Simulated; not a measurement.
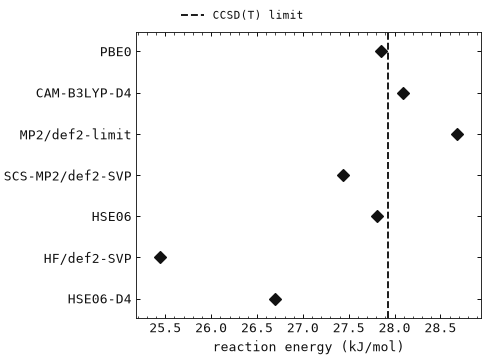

Electronic reaction energy of CH₅NSn ([CH3][Sn][NH2]) [singlet] + CH₄O₂Si (CO[Si]O) [singlet] → C₂H₆OSn (C[O][Sn][CH3]) [singlet] + SiNH₃O (N[Si]O) [singlet] (SMILES in brackets) at several levels (functionals in def2-TZVPP unless a basis is named), isolated molecules at PBE0-D4 triple-zeta geometries, minima by their frequencies, no zero-point or thermal terms. The line is frozen-core CCSD(T) at the basis limit (MP2 extrapolated from triple and quadruple zeta, plus CCSD(T) less MP2 in a smaller set). No dispersion term is added to PBE0 and HSE06. The distance of SCS-MP2/def2-SVP and HF/def2-SVP to the limit includes basis error. Core potentials past Kr.

> What range do the values span, the line included?

From 25.4 kJ/mol (HF/def2-SVP) to 28.7 kJ/mol (MP2/def2-limit).

> Give the values.

```
           level  kJ/mol  less CCSD(T) limit
            PBE0    27.9                −0.1
    CAM-B3LYP-D4    28.1                 0.2
  MP2/def2-limit    28.7                 0.8
SCS-MP2/def2-SVP    27.4                −0.5
           HSE06    27.8                −0.1
     HF/def2-SVP    25.4                −2.5
        HSE06-D4    26.7                −1.2
   CCSD(T) limit    27.9                 0.0
```

Note: outer-core shells are correlated without core-valence functions, which makes the correlated values less sure; spin-orbit coupling is left out, and with Sn it can shift these values; one conformer of each flexible molecule.
